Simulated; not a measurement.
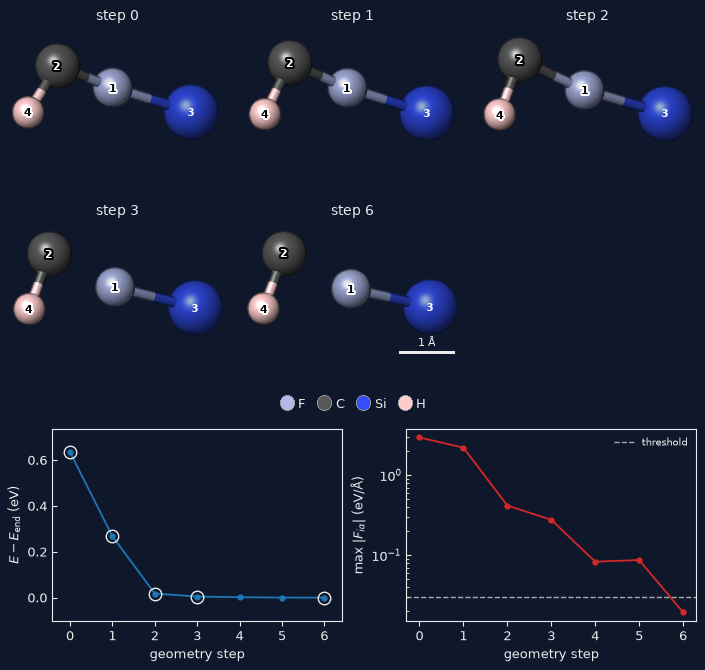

Frames of a relaxation of CHFSi, marked on the history of the run. A ball-and-stick model, seen from a free direction.

It is one of the separated reactants of a reaction.

All numbers below come from RKS PBE-D4/def2-SVP. Settings: force threshold 0.03 eV/Å; at most 250 steps.

**Describe the path.**

C2 moves most after the best rigid fit: 0.21 Å. By element the largest moves are C 0.21 Å, F 0.14 Å, Si 0.13 Å, H 0.03 Å. Among the contacts that change: F1–C2 1.338 → 1.591 Å, F1–Si3 1.710 → 1.782 Å, C2–H4 1.103 → 1.137 Å. After 6 geometry steps the energy has fallen by 0.635 eV. The largest force component goes from 3 to 0.02 eV/Å. Cost: 7 s on 2 threads of Arm Neoverse V1, on a shared host. From step 0 to 1: C2 moves most (0.08 Å), energy −0.367 eV. From step 1 to 2: C2 moves most (0.11 Å), energy −0.250 eV. From step 2 to 3: F1 moves most (0.04 Å), energy −0.013 eV. From step 3 to 6: F1 moves most (0.04 Å), energy −0.005 eV.
